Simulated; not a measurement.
# Relaxation around Mg on the B site in BN

Mg on the B site in BN, a crystal with space group F4̄3m: charge state −1, in a supercell of 64 atoms. The atoms were relaxed with LDA.

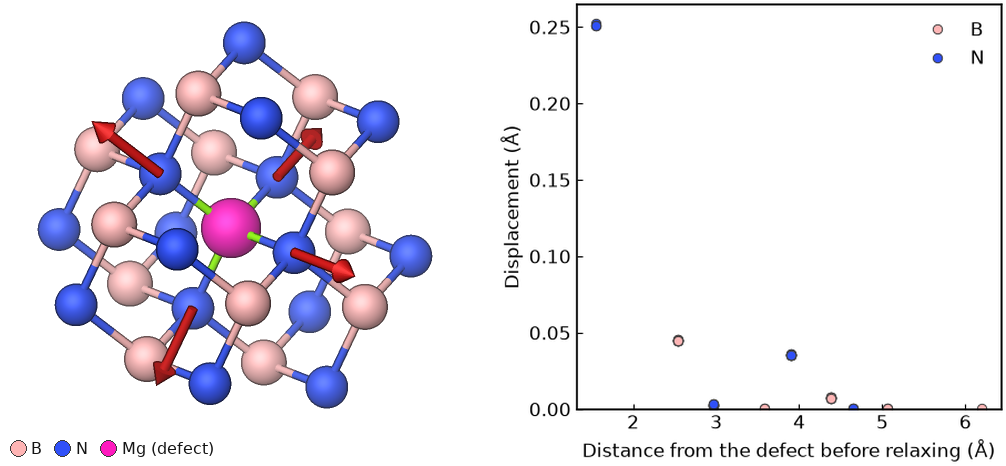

Left: the surroundings of the defect before relaxing, with arrows 6 times as long as the displacements. Right: how far each other atom moves.

The nearest neighbours of the Mg atom are four N. Their distance from it grows from 1.55 to 1.80 Å on average. The largest displacement of another atom is 0.25 Å; beyond 3.6 Å, half the shortest distance between a defect and its periodic image, no atom moves by more than 0.04 Å.

Run time: 13 s on 4 threads of Arm Neoverse V2, shared host (relaxation of atoms, LDA, MgB31N32, 64 atoms, charge -1, k-mesh 1×1×1, cutoff 420 eV).
